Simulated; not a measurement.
**SnI₂: single-point calculation**

- system: SnI₂ (I4/mmm, 3 atoms in the cell)
- method: DFT, HSE06, plane waves, PAW (unnamed code)

The structure was built on a prototype by a generator. The run did not end well. The geometry comes from this level: r2SCAN (a point of a series of strains). It belongs to a series of runs on one base structure; here: uniaxial_x strain +2.5%.

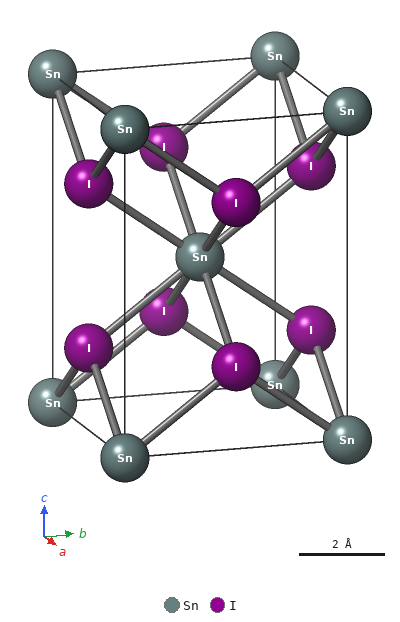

Fig. 1: The structure (ball-and-stick view of the cell 2 times as large as that of the calculation, set on its symmetry axes, seen slightly off an axis). Near neighbours in the crystal (not all of them lie inside the picture): Sn has 8 I at 3.42 Å; I has 4 Sn at 3.42 Å.

Input:
```yaml
crystal:
  lattice:
    - [0.0, 3.9144020125, 3.9144020125]
    - [4.0114791825, 0.0, 3.9144020125]
    - [4.0114791825, 3.9144020125, 0.0]
  atoms:
    - { symbol: Sn, position: [0.0, 0.0, 0.0] }
    - { symbol: I, position: [0.25, 0.25, 0.25] }
    - { symbol: I, position: [0.75, 0.75, 0.75] }
kpoints:
  mp_grid: { grid: [4, 4, 4] }
  band_path:
    path:
      - [0.0, 0.0, 0.0]
      - [0.5, 0.0, 0.5]
      - [0.625, 0.25, 0.625]
      - [0.375, 0.375, 0.75]
      - [0.5, 0.5, 0.5]
      - [0.5, 0.25, 0.75]
      - [0.244792, 0.0, 0.244792]
    npoints: 1
hamiltonian:
  xc: hse06
scf:
  occupations: { method: fixed }
  n_extra_bands: 4
output:
  forces: true
  stress: true
  eigenvalues: true
```

Command:
```bash
dft run input.yaml --threads 4 --pin off --max-ram 3686MiB --backend cpu --events-out ev --progress --plain --runs-dir out
```

Output:
```
Warning: output.stress: scf.convergence.dr2_threshold = 1e-7 eV (the SCF's general default) is looser than the 3e-10 eV advised for a printed stress (1e-10 eV for each atom of the cell: 3). What an SCF threshold leaves in a stress goes as its square root, and in the free energy as the threshold itself, and one threshold admits the most on a small cell: of the crystals measured, under no hybrid functional and no lock of the moments, on runs that ended without the residual-converged pass, on stresses that held no estimate of that error, the worst erred by over 100 MPa in a component at 1e-7 eV an atom and by under 5 at 1e-10. Set scf.convergence.dr2_threshold to 3e-10 eV or tighter. The threshold is an SCF's pass mark: one that does not reach it within its budget of iterations ends unconverged, or closes short of it on a stop that the run arms, and scf.convergence.dr2_threshold's page says what that costs each kind of run
Warning: output.stress: scf.exx.energy_threshold = 1e-6 eV is looser than the 3e-8 eV advised for a stress under a hybrid functional (1e-8 eV for each atom of the cell: 3). Every SCF of the exchange loop can meet its threshold on dr2 while the loop round them stops early: no threshold on dr2 bounds what that leaves in the stress. Set scf.exx.energy_threshold to 3e-8 eV or tighter. The threshold is the loop's pass mark: a loop that does not reach it within its budget of cycles ends unconverged, and scf.exx.energy_threshold's page has the law
scf.n_extra_bands = 4 over 24 filled bands (N_el = 48.0): the run solves 28 bands
Engine: dft, x86_64-unknown-linux-gnu
Pseudopotentials: kind: paw
Pseudopotential: Sn, paw, valence charge 14, recommended cutoff 420 eV (normal), Sn.paw
Pseudopotential: I, paw, valence charge 17, recommended cutoff 420 eV (normal), I.paw
Functional definition: HSE06
  parameter a = 0.25
  parameter omega = 0.11/bohr
  exchange = pbe_x - a*pbe_x_sr(omega) + a*exact_x_sr(omega)
  correlation = pbe_c
davidson cushion auto → on  (no smearing: the cushion is to keep the highest requested band from converging to the state above it; pin scf.eigensolver.cushion to override)
Crystal: 3 atoms, lattice volume = 122.932 Å³
Basis set: ecut = 420 eV, 2445 PW (Γ), exchange–correlation on 80×80×80 points (8 copies of the dense FFT grid, shifted against one another)
Bands: 28, of which v1, the nominal top of the filled ones, is band 24 counted from 1 (23 counted from 0)
Symmetry: 16 space group operations
Space group: I4/mmm (ITA 139), of the structure as read, at distance tolerance 5.0e-5 Å
k-points: 13 of 64
Non-local potential: Sn, projectors of the file, l = 0: 2, l = 1: 2, l = 2: 2, l = 3: 2
Non-local potential: I, projectors of the file, l = 0: 2, l = 1: 2, l = 2: 2, l = 3: 2
PAW form: soft (Blöchl's): semilocal exchange-correlation on the pseudo side does not see the compensation charge
PAW frozen core: Sn, regenerated for the run's functional, and the local potential with it (the file was generated under x = pbe(κ = 0.804, μ = 0.2195149727645171), c = pbe(β = 0.06672455060314922))
PAW frozen core: I, regenerated for the run's functional, and the local potential with it (the file was generated under x = pbe(κ = 0.804, μ = 0.2195149727645171), c = pbe(β = 0.06672455060314922))
PAW one-centre angular grid: Sn, 590 points (default); XC on 64 Gauss nodes
PAW one-centre angular grid: I, 590 points (default); XC on 96 Gauss nodes
Initial density: superposition of atomic densities (neutral atoms: chi_scale 0, normalization atom), corrected by the library's trained network
Initial wavefunctions: pseudopotential atomic-orbital guess
Functional: x = pbe(κ = 0.804, μ = 0.2195149727645171), c = pbe(β = 0.06672455060314922), warm-up for x = pbe(κ = 0.804, μ = 0.2195149727645171) + 0.25 (exact − pbe) at short range (hse, ω = 0.20786987370883472 Å⁻¹), c = pbe(β = 0.06672455060314922); HSE06 as pw.x's `hse` composes it (authors' and Libxc's form: `xc: wpbeh`)
SCF iter   1: F=—  HF=-21051.172170 eV  |F-HF|=—  |Δ(HF+E_count)|=         —  Δρ=1.00e-3  dr2=2.39e-3  ethr=1.77e-3  ⟨swp⟩=10.2  Hψ=1494  notcnv=0
preconditioner: auto → none  [insulator: Δε(μ)=1.349 eV  Ē_g=7.965 eV  n_scr=26 (ndim 8)  ℏωp=14.2 eV  f_vac=0.133]
SCF iter   2: F=—  HF=-21051.172733 eV  |F-HF|=—  |Δ(HF+E_count)|=   5.63e-4  Δρ=4.32e-4  dr2=3.42e-4  ethr=4.98e-6  ⟨swp⟩=5.4  Hψ=1302  notcnv=0  defer=2
SCF iter   3: F=-21051.172882 eV  HF=-21051.172785 eV  |F-HF|=9.77e-5  |Δ(HF+E_count)|=   5.17e-5  Δρ=2.29e-4  dr2=4.73e-5  ethr=7.12e-7  ⟨swp⟩=4.1  Hψ=962  notcnv=0  defer=1
SCF 1 stopped early in 3 iterations: F = -21051.172882 eV  dr2 = 4.73e-5
  greatest PAW one-centre occupation: 0.999 electrons in one spin orbital (limit 2), on the I atom at site 2 (counted from 0), in its partial waves of l = 2
Initial density: handed on by an earlier stage of this run
Initial wavefunctions: those handed on with the density
Functional: x = pbe(κ = 0.804, μ = 0.2195149727645171) + 0.25 (exact − pbe) at short range (hse, ω = 0.20786987370883472 Å⁻¹), c = pbe(β = 0.06672455060314922); HSE06 as pw.x's `hse` composes it (authors' and Libxc's form: `xc: wpbeh`)
Exchange kernel: α = 0.2500, screened, ω = 0.2079 Å⁻¹, Wigner–Seitz truncation, v(0) = 1046.1266 eV·Å³, q-mesh 4×4×4, nearest image of the exchange supercell L = 22.14 Å, pair-density grid 24×24×24, without the augmentation charges, whose exchange is taken in its separable form by FFT convolution over the k-point mesh (sized by the pseudopotential files, 32×32×32 at the most), smooth part of the exact exchange by density-matrix convolution
Frozen-core exchange: fock
SCF iter   1: F=—  HF=-21064.541051 eV  |F-HF|=—  |Δ(HF+E_count)|=         —  Δρ=3.86e-3  dr2=4.31e-2  ethr=9.85e-7  ⟨swp⟩=7.8  Hψ=1804  notcnv=0
preconditioner: auto → none  [insulator: Δε(μ)=2.165 eV  Ē_g=9.182 eV  n_scr=26 (ndim 8)  ℏωp=14.2 eV  f_vac=0.132]
SCF iter   2: F=—  HF=-21064.526700 eV  |F-HF|=—  |Δ(HF+E_count)|=   1.44e-2  Δρ=1.38e-3  dr2=3.53e-3  ethr=9.85e-7  ⟨swp⟩=5.0  Hψ=1388  notcnv=0
SCF iter   3: F=—  HF=-21064.534328 eV  |F-HF|=—  |Δ(HF+E_count)|=   7.63e-3  Δρ=8.54e-4  dr2=1.26e-3  ethr=9.85e-7  ⟨swp⟩=4.0  Hψ=1317  notcnv=0
SCF iter   4: F=—  HF=-21064.533969 eV  |F-HF|=—  |Δ(HF+E_count)|=   3.59e-4  Δρ=2.62e-4  dr2=9.78e-5  ethr=9.85e-7  ⟨swp⟩=3.0  Hψ=976  notcnv=0
SCF iter   5: F=—  HF=-21064.534124 eV  |F-HF|=—  |Δ(HF+E_count)|=   1.55e-4  Δρ=8.85e-5  dr2=2.62e-5  ethr=1.38e-7  ⟨swp⟩=3.1  Hψ=925  notcnv=0
iter 6 solved again at ethr=6.90e-10 eV; its pass at ethr=4.27e-8 eV (dr2=3.31e-7 eV) is discarded
SCF iter   6: F=-21064.534118 eV  HF=-21064.534118 eV  |F-HF|=1.61e-7  |Δ(HF+E_count)|=   5.25e-6  Δρ=2.05e-5  dr2=5.67e-7  ethr=6.90e-10  ⟨swp⟩=4.0  Hψ=2093  notcnv=0
SCF 2 stopped early in 6 iterations: F = -21064.534118 eV  dr2 = 5.67e-7
hybrid outer 1: dexx = +9.025e-3 eV, tail = 6.35e-5 eV
Exchange kernel: α = 0.2500, screened, ω = 0.2079 Å⁻¹, Wigner–Seitz truncation, v(0) = 1046.1266 eV·Å³, q-mesh 4×4×4, nearest image of the exchange supercell L = 22.14 Å, pair-density grid 24×24×24, without the augmentation charges, whose exchange is taken in its separable form by FFT convolution over the k-point mesh (sized by the pseudopotential files, 32×32×32 at the most), smooth part of the exact exchange by density-matrix convolution
Frozen-core exchange: fock
SCF iter   1: F=—  HF=-21064.533754 eV  |F-HF|=—  |Δ(HF+E_count)|=         —  Δρ=3.50e-5  dr2=1.52e-6  ethr=6.61e-7  ⟨swp⟩=4.0  Hψ=876  notcnv=0
preconditioner: auto → none  [insulator: Δε(μ)=2.064 eV  Ē_g=9.117 eV  n_scr=26 (ndim 8)  ℏωp=14.2 eV  f_vac=0.134]
SCF iter   2: F=—  HF=-21064.533755 eV  |F-HF|=—  |Δ(HF+E_count)|=   7.17e-7  Δρ=1.47e-5  dr2=2.55e-7  ethr=2.94e-9  ⟨swp⟩=4.2  Hψ=1202  notcnv=0
SCF iter   3: F=—  HF=-21064.533755 eV  |F-HF|=—  |Δ(HF+E_count)|=   7.06e-8  Δρ=6.00e-6  dr2=1.93e-8  ethr=4.57e-10  ⟨swp⟩=3.0  Hψ=939  notcnv=0
SCF iter   4: F=-21064.533755 eV  HF=-21064.533755 eV  |F-HF|=5.17e-10  |Δ(HF+E_count)|=   3.78e-9  Δρ=9.61e-7  dr2=2.86e-9  ethr=3.55e-11  ⟨swp⟩=3.7  Hψ=952  notcnv=0  defer=2
SCF 3 converged in 4 iterations: F = -21064.533755 eV  dr2 = 2.86e-9
  Residual-converged pass: ⟨swp⟩=3.5  Hψ=984  notcnv=0  max |occ|·‖R‖ = 2.4e-6 eV (tolerance 2.4e-6 eV)  dr2=2.85e-9  dr2_onsite=6.69e-10  max |Δocc| = 0.0e0
```

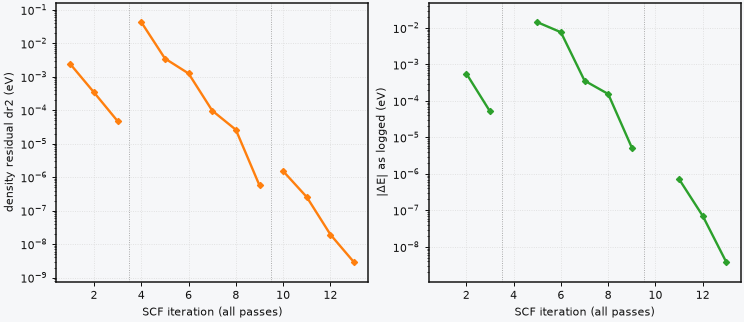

Fig. 2: Convergence of the self-consistent field: density residual dr2 and size of the energy change against the SCF iteration. The run starts with a semilocal functional; after that each stretch between dotted lines is one SCF of the hybrid functional between two exact rebuilds of the exchange operator by the outer loop. Early passes are stopped at a loose threshold. The passes take 3, 6 and 4 iterations.

```
hybrid outer 2: dexx = +6.629e-7 eV, tail = 2.52e-8 eV, Δε = 3.40e-3 eV (about 1.17e-4 eV left of the loop's levels)
NSCF: frozen V_eff on 7 k-points
```

What the run reported:

| quantity | value |
| --- | --- |
| outcome | stopped at the time limit |
| space group (tolerance 0.01 Å) | I4/mmm (139) |
| hardware | 4 threads of an x86-64 CPU, shared host |
| wall time | 3.6 min (CPU time 5.7 min) |
| peak memory | 1.9 GiB |

The run was cut off by its time limit, so the output is incomplete. Warnings of the run: the exchange loop's threshold is looser than advised for the stress; the SCF threshold is looser than advised for the printed stress.
